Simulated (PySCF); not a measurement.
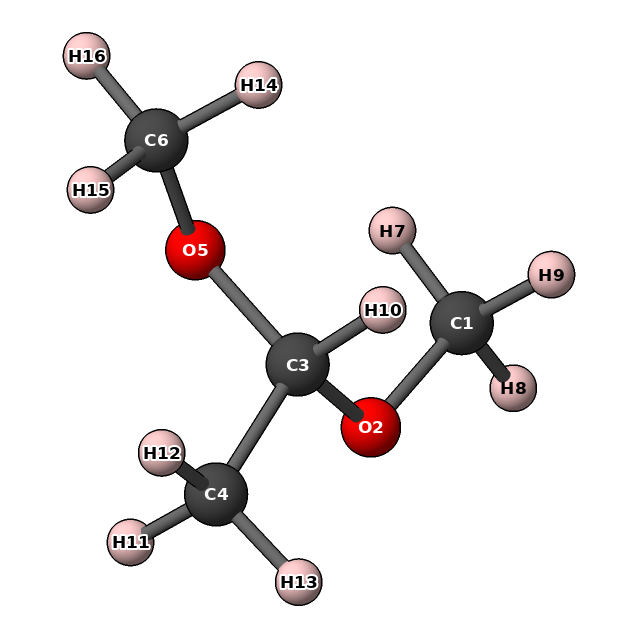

The questions are on isotropic NMR shieldings of the C atoms. Geometry: an end point of a reaction path computed with GFN2-xTB. Method: GIAO PBE0/pcSseg-1 NMR shielding, non-relativistic, gas phase (PySCF 2.14.0).

Give the isotropic NMR shieldings of the C atoms atom by atom.

```csv
atom,σ (ppm)
C1,129.8
C3,77.5
C4,166.4
C6,130.1
```

The PBE0/pcSseg-1 NMR shielding run behind this (16 atoms in its input) took 14 s of wall time on one thread of Arm Neoverse V2, with a peak memory of 0.73 GiB. The host was shared with other jobs.
